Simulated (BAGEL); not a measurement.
**One shape, several levels: doublet B2PH3SO+**

We compute a comparison of 5 runs (UHF/STO-3G, UHF/3-21G, ROHF/6-31G*, ROHF/def2-SVP, UHF/def2-SVP) of doublet B2PH3SO+. 

The calculation is run with BAGEL 1.2.2.

## (1) The structure to begin with

B2PH3SO+ has 8 atoms, charge +1, and is taken as a doublet. SMILES of the parent species: `B1OBSP1`. The shape is that of a PBE0-D4/def2-TZVP optimisation. This is one conformer, not always the lowest. That shape belongs to the parent species and isn't relaxed for this state.

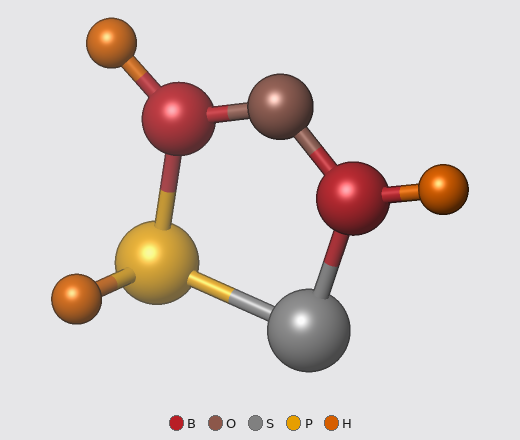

Viewed from a chosen angle; boron red, oxygen brown, sulfur grey, phosphorus amber, hydrogen orange.

## (2) The energy at UHF/STO-3G (density fitting with qzvpp-jkfit) (run 1)

The input, job.json:

```json
{ "bagel": [

{
  "title": "molecule",
  "basis": "sto-3g",
  "df_basis": "qzvpp-jkfit",
  "angstrom": true,
  "geometry": [
    { "atom": "B", "xyz": [      -0.543500,       0.925000,       0.366900 ] },
    { "atom": "O", "xyz": [       0.785500,       0.716800,       0.574000 ] },
    { "atom": "B", "xyz": [       1.403800,      -0.345600,      -0.052500 ] },
    { "atom": "S", "xyz": [       0.410500,      -1.417600,      -1.096800 ] },
    { "atom": "P", "xyz": [      -1.355800,      -0.225200,      -0.950400 ] },
    { "atom": "H", "xyz": [      -1.118600,       1.785400,       0.962000 ] },
    { "atom": "H", "xyz": [       2.569500,      -0.536500,       0.094500 ] },
    { "atom": "H", "xyz": [      -2.059300,      -0.959600,       0.046400 ] }
  ]
},

{ "title": "uhf", "charge": 1, "nopen": 1 },

{ "title": "print", "file": "orbitals.molden", "orbitals": true }

]}
```

The run is started by

```sh
BAGEL_NUM_THREADS=1 BAGEL job.json > job.out
```

Log:

```text
* using 1 threads per process

  ===============================================================
  ===============================================================

  *** Geometry ***

  { "atom" : "B", "xyz" : [     -1.027066,      1.747997,      0.693341 ] },
  { "atom" : "O", "xyz" : [      1.484380,      1.354556,      1.084703 ] },
  { "atom" : "B", "xyz" : [      2.652798,     -0.653089,     -0.099211 ] },
  { "atom" : "S", "xyz" : [      0.775733,     -2.678876,     -2.072652 ] },
  { "atom" : "P", "xyz" : [     -2.562091,     -0.425566,     -1.795996 ] },
  { "atom" : "H", "xyz" : [     -2.113848,      3.373917,      1.817917 ] },
  { "atom" : "H", "xyz" : [      4.855651,     -1.013838,      0.178579 ] },
  { "atom" : "H", "xyz" : [     -3.891513,     -1.813381,      0.087683 ] },

  Number of auxiliary basis functions:      537

  Since a DF basis is specified, we compute 2- and 3-index integrals:
    o Being stored without compression. Storage requirement is 0.006 GB

  Number of basis functions:       36
  Number of electrons      :       52

    * METHOD: MOLECULE                             0.22

  *** Open-shell HF ***

  === Nuclear Repulsion ===
   247.7696451636

      * DIIS with orbital gradients will be used.

  === UHF iteration (sto-3g) ===
      0       -854.22913208          0.03081910           0.07
      1       -854.33022096          0.01386252           0.07
      2       -854.34864356          0.00679685           0.07
      3       -854.35426937          0.00152113           0.07
      4       -854.35671959          0.00107565           0.07
      5       -854.35885690          0.00070685           0.07
      6       -854.36008873          0.00031476           0.07
      7       -854.36019408          0.00017129           0.07
      8       -854.36025271          0.00008061           0.07
      9       -854.36027187          0.00005751           0.07
     10       -854.36028147          0.00004772           0.07
     11       -854.36028588          0.00004155           0.07
     12       -854.36029043          0.00003588           0.07
     13       -854.36029356          0.00003398           0.07
     14       -854.36029989          0.00003351           0.07
     15       -854.36031852          0.00002552           0.07
     16       -854.36033434          0.00001274           0.07
     17       -854.36033754          0.00001378           0.07
     18       -854.36033574          0.00001734           0.07
     19       -854.36033722          0.00002019           0.07
     20       -854.36033770          0.00000495           0.07
     21       -854.36033784          0.00000171           0.07
     22       -854.36033785          0.00000107           0.07
     23       -854.36033785          0.00000053           0.07
     24       -854.36033786          0.00000033           0.07
     25       -854.36033786          0.00000021           0.07
     26       -854.36033786          0.00000013           0.07
     27       -854.36033786          0.00000010           0.07
     28       -854.36033786          0.00000008           0.07
     29       -854.36033786          0.00000006           0.07
     30       -854.36033786          0.00000003           0.07
     31       -854.36033786          0.00000001           0.07
     32       -854.36033786          0.00000001           0.07
    * SCF iteration converged.

    * S^2 (UHF) is 0.7755

    * Permanent dipole moment:
           (    1.330962,    -0.078325,     0.284038) a.u.

    * METHOD: UHF                                  2.48

    * METHOD: PRINT                                0.00

  ===============================================================
```

Run time: 2.9 s. Hardware: 1 thread of Arm Neoverse V2, shared host.

## (3) The energy at UHF/3-21G (density fitting with qzvpp-jkfit) (run 2)

The input, job.json:

```json
{ "bagel": [

{
  "title": "molecule",
  "basis": "3-21g",
  "df_basis": "qzvpp-jkfit",
  "angstrom": true,
  "geometry": [
    { "atom": "B", "xyz": [   -0.543500,    0.925000,    0.366900 ] },
    { "atom": "O", "xyz": [    0.785500,    0.716800,    0.574000 ] },
    { "atom": "B", "xyz": [    1.403800,   -0.345600,   -0.052500 ] },
    { "atom": "S", "xyz": [    0.410500,   -1.417600,   -1.096800 ] },
    { "atom": "P", "xyz": [   -1.355800,   -0.225200,   -0.950400 ] },
    { "atom": "H", "xyz": [   -1.118600,    1.785400,    0.962000 ] },
    { "atom": "H", "xyz": [    2.569500,   -0.536500,    0.094500 ] },
    { "atom": "H", "xyz": [   -2.059300,   -0.959600,    0.046400 ] }
  ]
},
{ "title": "uhf", "charge": 1, "nopen": 1 },
{ "title": "print", "file": "orbitals.molden", "orbitals": true }

]}
```

The run is started by

```sh
BAGEL_NUM_THREADS=1 BAGEL job.json > job.out
```

Log:

```text
* using 1 threads per process

  ===============================================================
  ===============================================================

  *** Geometry ***

  { "atom" : "B", "xyz" : [     -1.027066,      1.747997,      0.693341 ] },
  { "atom" : "O", "xyz" : [      1.484380,      1.354556,      1.084703 ] },
  { "atom" : "B", "xyz" : [      2.652798,     -0.653089,     -0.099211 ] },
  { "atom" : "S", "xyz" : [      0.775733,     -2.678876,     -2.072652 ] },
  { "atom" : "P", "xyz" : [     -2.562091,     -0.425566,     -1.795996 ] },
  { "atom" : "H", "xyz" : [     -2.113848,      3.373917,      1.817917 ] },
  { "atom" : "H", "xyz" : [      4.855651,     -1.013838,      0.178579 ] },
  { "atom" : "H", "xyz" : [     -3.891513,     -1.813381,      0.087683 ] },

  Number of auxiliary basis functions:      537

  Since a DF basis is specified, we compute 2- and 3-index integrals:
    o Being stored without compression. Storage requirement is 0.015 GB

  Number of basis functions:       59
  Number of electrons      :       52

    * METHOD: MOLECULE                             0.22

  *** Open-shell HF ***

  === Nuclear Repulsion ===
   247.7696451636

      * DIIS with orbital gradients will be used.

  === UHF iteration (3-21g) ===
      0       -859.44157323          0.04035267           0.13
      1       -859.55120083          0.02790597           0.13
      2       -859.57776629          0.01961534           0.13
      3       -859.59880781          0.00171004           0.13
      4       -859.60087028          0.00101018           0.13
      5       -859.60200856          0.00080709           0.13
      6       -859.60306517          0.00045543           0.13
      7       -859.60354717          0.00017409           0.13
      8       -859.60360371          0.00009592           0.13
      9       -859.60361476          0.00006601           0.13
     10       -859.60362128          0.00005250           0.13
     11       -859.60362736          0.00004220           0.13
     12       -859.60363212          0.00002470           0.13
     13       -859.60363378          0.00001416           0.13
     14       -859.60363427          0.00000761           0.13
     15       -859.60363441          0.00000563           0.13
     16       -859.60363449          0.00000374           0.13
     17       -859.60363452          0.00000229           0.13
     18       -859.60363453          0.00000142           0.13
     19       -859.60363454          0.00000094           0.13
     20       -859.60363454          0.00000071           0.13
     21       -859.60363454          0.00000032           0.13
     22       -859.60363454          0.00000023           0.13
     23       -859.60363454          0.00000015           0.13
     24       -859.60363454          0.00000009           0.13
     25       -859.60363454          0.00000007           0.13
     26       -859.60363454          0.00000004           0.13
     27       -859.60363454          0.00000002           0.13
     28       -859.60363454          0.00000001           0.13
     29       -859.60363454          0.00000001           0.13
    * SCF iteration converged.

    * S^2 (UHF) is 0.7660

    * Permanent dipole moment:
           (    1.477033,    -0.418127,     0.003243) a.u.

    * METHOD: UHF                                  3.96

    * METHOD: PRINT                                0.01

  ===============================================================
```

Wall time 4.5 s (1 thread of Arm Neoverse V2, shared host); peak memory 0.1 GiB.

## (4) The energy at ROHF/6-31G(d) (density fitting with qzvpp-jkfit, spherical functions) (run 3)

The input, calc.json:

```json
{ "bagel": [

{
  "title": "molecule",
  "basis": "6-31gs.json",
  "df_basis": "qzvpp-jkfit",
  "angstrom": "true",
  "geometry": [
    { "atom": "B", "xyz": [   -0.543500,    0.925000,    0.366900 ] },
    { "atom": "O", "xyz": [    0.785500,    0.716800,    0.574000 ] },
    { "atom": "B", "xyz": [    1.403800,   -0.345600,   -0.052500 ] },
    { "atom": "S", "xyz": [    0.410500,   -1.417600,   -1.096800 ] },
    { "atom": "P", "xyz": [   -1.355800,   -0.225200,   -0.950400 ] },
    { "atom": "H", "xyz": [   -1.118600,    1.785400,    0.962000 ] },
    { "atom": "H", "xyz": [    2.569500,   -0.536500,    0.094500 ] },
    { "atom": "H", "xyz": [   -2.059300,   -0.959600,    0.046400 ] }
  ]
},
{ "title": "rohf", "charge": 1, "nopen": 1 },
{ "title": "print", "file": "orbitals.molden", "orbitals": "true" }

]}
```

The basis set 6-31G* is read from a file made from the Basis Set Exchange's data (not shown).

The run is started by

```sh
BAGEL_NUM_THREADS=1 BAGEL calc.json > calc.out
```

Log:

```text
* using 1 threads per process

  ===============================================================
  ===============================================================

  *** Geometry ***

  { "atom" : "B", "xyz" : [     -1.027066,      1.747997,      0.693341 ] },
  { "atom" : "O", "xyz" : [      1.484380,      1.354556,      1.084703 ] },
  { "atom" : "B", "xyz" : [      2.652798,     -0.653089,     -0.099211 ] },
  { "atom" : "S", "xyz" : [      0.775733,     -2.678876,     -2.072652 ] },
  { "atom" : "P", "xyz" : [     -2.562091,     -0.425566,     -1.795996 ] },
  { "atom" : "H", "xyz" : [     -2.113848,      3.373917,      1.817917 ] },
  { "atom" : "H", "xyz" : [      4.855651,     -1.013838,      0.178579 ] },
  { "atom" : "H", "xyz" : [     -3.891513,     -1.813381,      0.087683 ] },

  Number of auxiliary basis functions:      537

  Since a DF basis is specified, we compute 2- and 3-index integrals:
    o Being stored without compression. Storage requirement is 0.030 GB

  Number of basis functions:       84
  Number of electrons      :       52

    * METHOD: MOLECULE                             0.30

  *** Open-shell HF ***

  === Nuclear Repulsion ===
   247.7696451636

      * DIIS with orbital gradients will be used.

  === ROHF iteration (6-31gs.json) ===
      0       -863.78627505          0.03729486           0.19
      1       -863.90874194          0.02789291           0.19
      2       -863.95466159          0.01926183           0.19
      3       -863.99601067          0.00146290           0.19
      4       -863.99738799          0.00064871           0.19
      5       -863.99800991          0.00054292           0.19
      6       -863.99860918          0.00047460           0.19
      7       -863.99938250          0.00043902           0.19
      8       -864.00001972          0.00037813           0.19
      9       -864.00062786          0.00027926           0.19
     10       -864.00101441          0.00012528           0.19
     11       -864.00126595          0.00008983           0.19
     12       -864.00124919          0.00002842           0.19
     13       -864.00128907          0.00001265           0.20
     14       -864.00129309          0.00000655           0.19
     15       -864.00129235          0.00000345           0.20
     16       -864.00129283          0.00000181           0.19
     17       -864.00129325          0.00000102           0.19
     18       -864.00129332          0.00000045           0.19
     19       -864.00129353          0.00000019           0.19
     20       -864.00129362          0.00000010           0.20
     21       -864.00129365          0.00000005           0.20
     22       -864.00129366          0.00000003           0.20
     23       -864.00129367          0.00000002           0.20
     24       -864.00129367          0.00000001           0.20
     25       -864.00129367          0.00000001           0.20
    * SCF iteration converged.

    * S^2 (ROHF) is 0.7500

    * Permanent dipole moment:
           (    1.487367,    -0.332423,     0.186431) a.u.

    * METHOD: ROHF                                 5.27

    * METHOD: PRINT                                0.01

  ===============================================================
```

Run time: 6 s. Hardware: 1 thread of Arm Neoverse V2, shared host; peak memory 0.13 GiB.

Run 4 isn't shown in full; the table further down has it.

## (5) A single-point energy at UHF/def2-SVP (density fitting with qzvpp-jkfit) (run 5)

The input, input.json:

```json
{ "bagel": [

{
  "title": "molecule",
  "basis": "svp",
  "df_basis": "qzvpp-jkfit",
  "angstrom": "true",
  "geometry": [
    { "atom": "B", "xyz": [      -0.543500,       0.925000,       0.366900 ] },
    { "atom": "O", "xyz": [       0.785500,       0.716800,       0.574000 ] },
    { "atom": "B", "xyz": [       1.403800,      -0.345600,      -0.052500 ] },
    { "atom": "S", "xyz": [       0.410500,      -1.417600,      -1.096800 ] },
    { "atom": "P", "xyz": [      -1.355800,      -0.225200,      -0.950400 ] },
    { "atom": "H", "xyz": [      -1.118600,       1.785400,       0.962000 ] },
    { "atom": "H", "xyz": [       2.569500,      -0.536500,       0.094500 ] },
    { "atom": "H", "xyz": [      -2.059300,      -0.959600,       0.046400 ] }
  ]
},

{ "title": "uhf", "charge": 1, "nopen": 1 },

{ "title": "print", "file": "orbitals.molden", "orbitals": "true" }

]}
```

The run is started by

```sh
BAGEL_NUM_THREADS=1 BAGEL input.json > input.out
```

Log:

```text
* using 1 threads per process

  ===============================================================
  ===============================================================

  *** Geometry ***

  { "atom" : "B", "xyz" : [     -1.027066,      1.747997,      0.693341 ] },
  { "atom" : "O", "xyz" : [      1.484380,      1.354556,      1.084703 ] },
  { "atom" : "B", "xyz" : [      2.652798,     -0.653089,     -0.099211 ] },
  { "atom" : "S", "xyz" : [      0.775733,     -2.678876,     -2.072652 ] },
  { "atom" : "P", "xyz" : [     -2.562091,     -0.425566,     -1.795996 ] },
  { "atom" : "H", "xyz" : [     -2.113848,      3.373917,      1.817917 ] },
  { "atom" : "H", "xyz" : [      4.855651,     -1.013838,      0.178579 ] },
  { "atom" : "H", "xyz" : [     -3.891513,     -1.813381,      0.087683 ] },

  Number of auxiliary basis functions:      537

  Since a DF basis is specified, we compute 2- and 3-index integrals:
    o Being stored without compression. Storage requirement is 0.037 GB

  Number of basis functions:       93
  Number of electrons      :       52

    * METHOD: MOLECULE                             0.28

  *** Open-shell HF ***

  === Nuclear Repulsion ===
   247.7696451636

      * DIIS with orbital gradients will be used.

  === UHF iteration (svp) ===
      0       -863.45181161          0.03608733           0.22
      1       -863.59939463          0.02793940           0.22
      2       -863.66053986          0.01917400           0.22
      3       -863.71413154          0.00149677           0.22
      4       -863.71570403          0.00064751           0.22
      5       -863.71619684          0.00040920           0.22
      6       -863.71656664          0.00028374           0.22
      7       -863.71689971          0.00017409           0.22
      8       -863.71704053          0.00008650           0.22
      9       -863.71707608          0.00004224           0.22
     10       -863.71708239          0.00003153           0.22
     11       -863.71708484          0.00002647           0.22
     12       -863.71708828          0.00002288           0.22
     13       -863.71709201          0.00001635           0.21
     14       -863.71709410          0.00001091           0.21
     15       -863.71709495          0.00000621           0.22
     16       -863.71709521          0.00000404           0.22
     17       -863.71709529          0.00000281           0.22
     18       -863.71709532          0.00000174           0.22
     19       -863.71709533          0.00000128           0.22
     20       -863.71709534          0.00000095           0.21
     21       -863.71709534          0.00000073           0.22
     22       -863.71709534          0.00000047           0.22
     23       -863.71709535          0.00000038           0.22
     24       -863.71709535          0.00000028           0.22
     25       -863.71709535          0.00000015           0.22
     26       -863.71709535          0.00000011           0.22
     27       -863.71709535          0.00000007           0.22
     28       -863.71709535          0.00000006           0.22
     29       -863.71709535          0.00000003           0.22
     30       -863.71709535          0.00000002           0.22
     31       -863.71709535          0.00000001           0.22
    * SCF iteration converged.

    * S^2 (UHF) is 0.7706

    * Permanent dipole moment:
           (    1.371310,    -0.239294,     0.146861) a.u.

    * METHOD: UHF                                  7.19

    * METHOD: PRINT                                0.01

  ===============================================================
```

Run time: 7.8 s. Hardware: 1 thread of Arm Neoverse V2, shared host; peak memory 0.15 GiB.

## (6) Overview of the runs

```
run                                                                level  energy (Eh)   ⟨S²⟩  wall time
  1                        UHF/STO-3G (density fitting with qzvpp-jkfit)  -854.360338  0.775      2.9 s
  2                         UHF/3-21G (density fitting with qzvpp-jkfit)  -859.603635  0.766      4.5 s
  3  ROHF/6-31G* (density fitting with qzvpp-jkfit, spherical functions)  -864.001294  0.750        6 s
  4                     ROHF/def2-SVP (density fitting with qzvpp-jkfit)  -863.713057  0.750      6.6 s
  5                      UHF/def2-SVP (density fitting with qzvpp-jkfit)  -863.717095  0.771      7.8 s
```

## (7) Outcome

```
           quantity          value
run 5: total energy  -863.71710 Eh
        run 5: ⟨S²⟩          0.771
```

In words: In run 1 the basis is minimal, so the values are rough. All runs together took 28 s, the longest 7.8 s.
